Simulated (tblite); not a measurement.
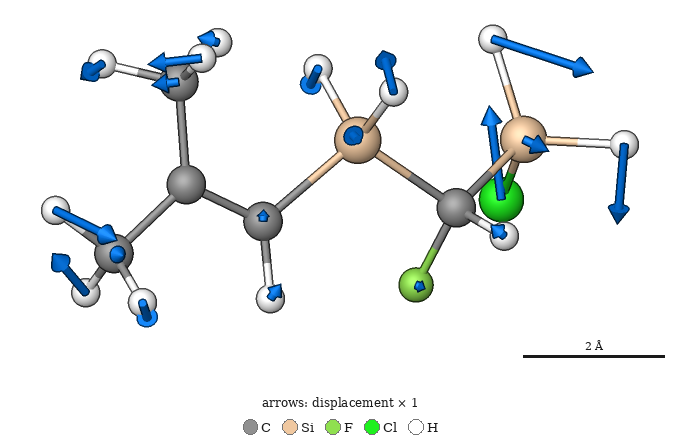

A relaxation of C₅H₁₂ClFSi₂. The starting structure is drawn; blue arrows show the displacements, at their true length. The two geometries are superimposed by the best rigid fit.

Style: ball-and-stick. Shown at a tilt.

Theory: GFN2-xTB geometry optimisation, gas phase in tblite. 

**Describe the change and its energy.**

After 161 geometry steps the energy has fallen by 71.5 kJ/mol. The atom that moves furthest after the best rigid fit is an H atom (1.70 Å). Largest moves by element: H 1.70 Å, Cl 1.39 Å, Si 0.43 Å, C 0.41 Å, F 0.16 Å. Some distances before and after: Cl–Si 2.097 → 2.007 Å, C–Si 1.858 → 1.926 Å, C–H 1.130 → 1.090 Å, H–Si 1.488 → 1.460 Å. Bond angles that change, for instance: C–C–C 124.4° → 114.3°, C–C–Si 118.4° → 127.0°, C–Si–H 106.9° → 114.6°. Among other motions, groups turn about C–Si by about 60°, C–C by about 60°, C–C by about 25°. The run took 1.6 s on 1 thread of Arm Neoverse V2 (shared host).
